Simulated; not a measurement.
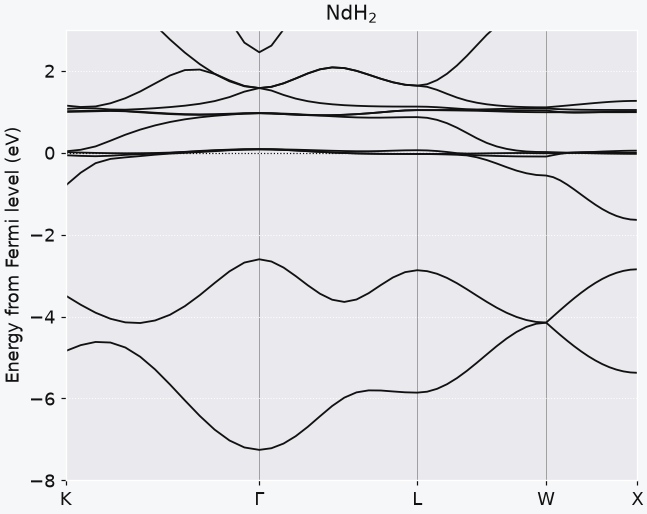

What does this figure show?

Band structure of NdH₂, space group Fm-3m, 3 atoms in the cell. Level of theory: DFT with r2SCAN, PAW plane waves, no spin polarisation, 6×6×6 k mesh, 500 eV cutoff, Fermi-Dirac smearing of 0.13 eV. Energies are counted from the Fermi level.

A metal: bands cross the Fermi level along this path. 4 bands within 1.5 eV of the Fermi level are narrower than 0.3 eV along the path; they lie between −0.1 and 1.0 eV and signal localised states.

The open f shell carries no moment in this run, so this isn't likely the ground state. The structure was built from a prototype or by substitution, so it need not be a known phase. The cell is at 5 GPa in this functional. Spin-orbit coupling is left out, which matters for Nd.

Cost: the run behind this (3 atoms in its input) needed 59 s on one thread (processor not recorded). The program was a development build.
